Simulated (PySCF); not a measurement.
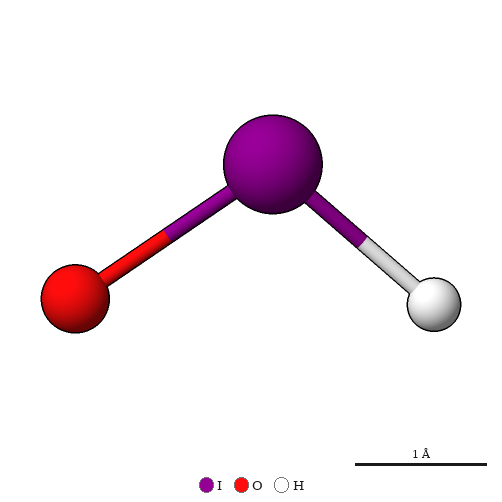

Every bond is drawn as one stick, whatever its order.

Computed geometry: PBE0/def2-TZVP with core potentials optimisation.

Question: Give the formula.

Answer: HIO, 3 atoms: 1 hydrogen, 1 iodine and 1 oxygen.

Question: Give the symmetry (Schoenflies symbol).

Answer: Cs.

Question: How many bonds of each kind are drawn?

Answer: 1 I–O, 1 I–H. Sticks follow a distance rule.

More results for the same structure follow; atom numbers are the same in all pictures, views and colours differ.

**Vibrations**

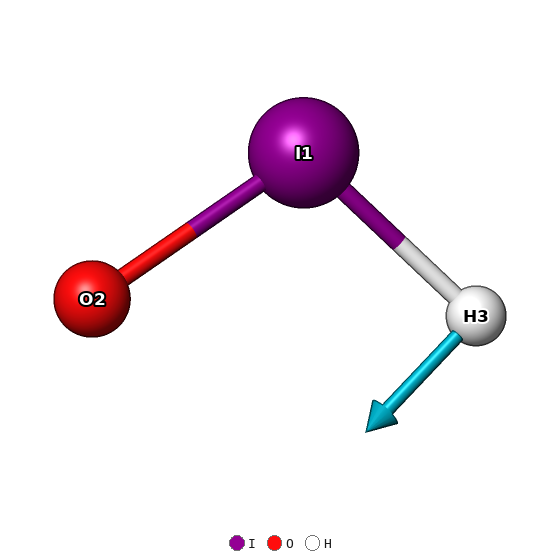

The arrows show one normal mode. Harmonic vibrations computed with RKS-based PBE0, I def2-TZVP with ECP28, O def2-TZVP, H def2-TZVP; scalar-relativistic core potentials; density fitting (PySCF 2.14.0) at a stationary point of the same level.

Question: Describe the motion.

Answer: Mostly H–I–O bending.

Question: At what wavenumber does it lie?

Answer: 721 cm⁻¹, symmetry a' in Cs, infrared intensity 11 km/mol; it is mode 1 of 3 counted from the lowest.

**Dipole moment**

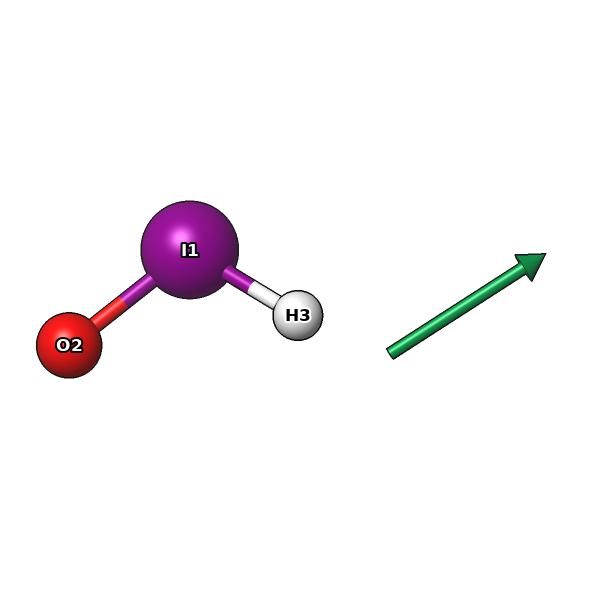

The arrow beside the molecule shows the direction of the dipole moment, from the negative to the positive end (its length means nothing). Properties computed with RKS-based PBE0, I def2-TZVP with ECP28, O def2-TZVP, H def2-TZVP; scalar-relativistic core potentials; density fitting (PySCF 2.14.0).

Question: How large is the dipole moment?

Answer: 4.03 D; it points from the side of O2 to the side of H3 (the outermost atoms at the two ends).

**Charges**

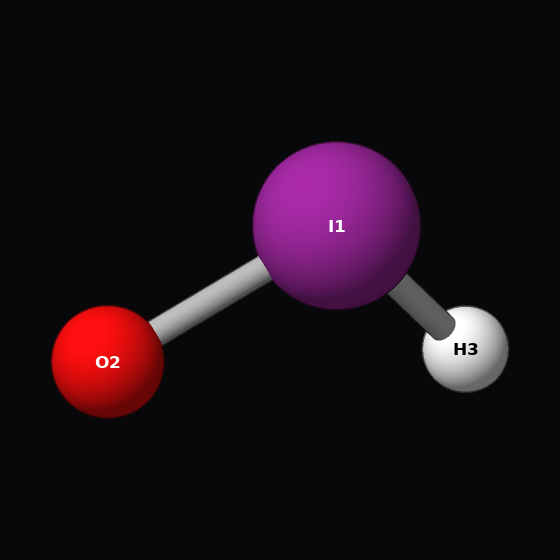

The questions are on atomic polar tensor charges. Method: RKS-based PBE0, I def2-TZVP with ECP28, O def2-TZVP, H def2-TZVP; scalar-relativistic core potentials; density fitting (PySCF 2.14.0).

List the atomic polar tensor charges.

| atom | value (e) |
| --- | --- |
| I1 | 0.57 |
| O2 | −0.51 |
| H3 | −0.06 |

The PySCF run behind this (3 atoms in its input) took 37 s (wall time) on 2 threads of Arm Neoverse N1. The host was shared with other jobs.
